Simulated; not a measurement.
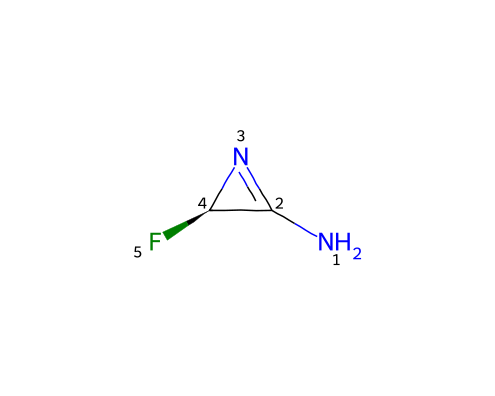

Skeletal drawing with numbered atoms; wedges and dashes mark any stereocentres. The configuration is that of a computed structure (PBE0-D4/def2-TZVP).

Question: Assign CIP descriptors.

Answer: C4: R.

Question: Write the isomeric SMILES.

Answer: NC1=N[C@@H]1F

The PBE0-D4/def2-TZVP relaxation behind this (8 atoms in its input) took 26 s (wall time) on 2 threads of Arm Neoverse V1. The host was shared, so the time is rough. The program was a development build.
